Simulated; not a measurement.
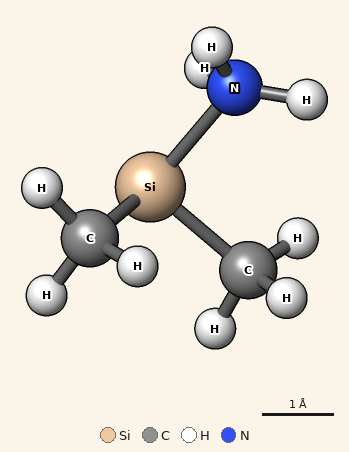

Starting structure of C$_{2}$H$_{9}$NSi (started from a transition state, displaced along its imaginary mode). The picture is a ball-and-stick view, seen at a tilt.

Computed with an electronic-structure code, RKS PBE0-D4/def2-TZVP.

Input file:
```yaml
crystal:
  periodic: [false, false, false]
  atoms:
    - {symbol: Si, position_ang: [-0.678324, 0.238308, 0.478774]}
    - {symbol: C, position_ang: [0.869158, 1.199374, 0.967018]}
    - {symbol: C, position_ang: [-0.197168, -1.586357, 0.482065]}
    - {symbol: H, position_ang: [-1.575604, 0.504138, -1.137682]}
    - {symbol: N, position_ang: [-0.705935, 0.423563, -1.543789]}
    - {symbol: H, position_ang: [1.786353, 0.841145, 0.495114]}
    - {symbol: H, position_ang: [0.754264, 2.273480, 0.783530]}
    - {symbol: H, position_ang: [0.952574, 1.071295, 2.053529]}
    - {symbol: H, position_ang: [0.785923, -1.798553, 0.058385]}
    - {symbol: H, position_ang: [-0.952622, -2.204683, -0.020846]}
    - {symbol: H, position_ang: [-0.195933, -1.893850, 1.534766]}
    - {symbol: H, position_ang: [-0.372005, -0.356351, -2.174194]}
    - {symbol: H, position_ang: [-0.470481, 1.288389, -1.976470]}
basis:
  gaussian: {orbitals: def2-TZVP}
hamiltonian: {xc: pbe0, dispersion: d4}
relax: {f_tol: 0.005, max_steps: 200}
```

Command:
```bash
dft run in.yaml --threads 4 --pin off --events-out ev --progress --plain --max-ram 9574MiB
```

**Where does the relaxation end?**

The largest move after the best rigid fit is that of H4, 0.91 Å. Largest moves by element: H 0.91 Å, Si 0.25 Å, N 0.16 Å, C 0.13 Å. Some distances before and after: Si1–H4 1.868 → 2.562 Å, H4–N5 0.963 → 1.015 Å, N5–H12 1.057 → 1.019 Å, Si1–C2 1.886 → 1.923 Å. Among the angles between lasting bonds that change: Si1–N5–H4 66.4° → 109.8°, H4–N5–H12 126.8° → 108.5°, C2–Si1–N5 102.9° → 91.2°. Over 11 accepted moves (13 points after the start) the energy falls by 0.932 eV. Largest force component: 4.1 eV/Å at the start, 0.00036 eV/Å at the end. The line search rejected the trial steps at points 8, 12 of the run, counted from 0. The forces were under the threshold at step 10 (counted from 0), but the run went on from there.

History of the run:

```json
{"step": "0", "E − E(0), eV": "0.0000", "largest force component, eV/Å": "4.1243", "note": ""}
{"step": "1", "E − E(0), eV": "-0.4741", "largest force component, eV/Å": "1.2413", "note": ""}
{"step": "2", "E − E(0), eV": "-0.6960", "largest force component, eV/Å": "0.6863", "note": ""}
{"step": "3", "E − E(0), eV": "-0.7763", "largest force component, eV/Å": "0.8964", "note": ""}
{"step": "4", "E − E(0), eV": "-0.8578", "largest force component, eV/Å": "1.3812", "note": ""}
{"step": "5", "E − E(0), eV": "-0.9173", "largest force component, eV/Å": "0.1150", "note": ""}
{"step": "6", "E − E(0), eV": "-0.9282", "largest force component, eV/Å": "0.0993", "note": ""}
{"step": "7", "E − E(0), eV": "-0.9313", "largest force component, eV/Å": "0.0465", "note": ""}
{"step": "8", "E − E(0), eV": "-0.9311", "largest force component, eV/Å": "0.1827", "note": "rejected"}
{"step": "9", "E − E(0), eV": "-0.9319", "largest force component, eV/Å": "0.0347", "note": ""}
{"step": "10", "E − E(0), eV": "-0.9322", "largest force component, eV/Å": "0.0048", "note": ""}
{"step": "11", "E − E(0), eV": "-0.9323", "largest force component, eV/Å": "0.0145", "note": ""}
{"step": "12", "E − E(0), eV": "-0.9183", "largest force component, eV/Å": "1.0732", "note": "rejected"}
{"step": "13", "E − E(0), eV": "-0.9323", "largest force component, eV/Å": "0.0004", "note": ""}
```

The structure at the end:

```xyz
13

Si   -0.8676    0.2978    0.6231
C     0.8503    1.1233    0.8748
C    -0.2952   -1.5361    0.5516
H    -1.4490   -0.0476   -1.8476
N    -0.7050    0.4735   -1.3956
H     1.6550    0.6905    0.2640
H     0.8231    2.2038    0.7010
H     1.1417    0.9909    1.9227
H     0.6252   -1.7014   -0.0258
H    -1.0740   -2.2011    0.1646
H    -0.0913   -1.8695    1.5752
H     0.1891    0.1289   -1.7427
H    -0.8020    1.4470   -1.6650
```

The end point in the same view:

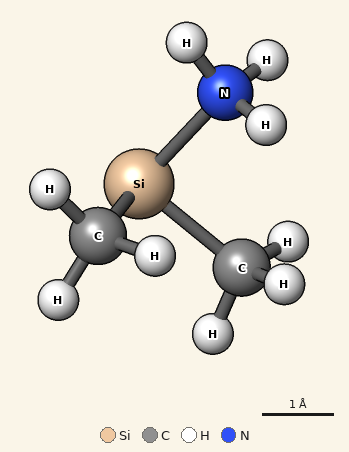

Time and hardware: a run of the PBE0-D4/def2-TZVP calculation behind this (13 atoms in its input) took 45 s of wall time on 4 threads of Arm Neoverse V1. The host was shared with other jobs. The program was a development build.
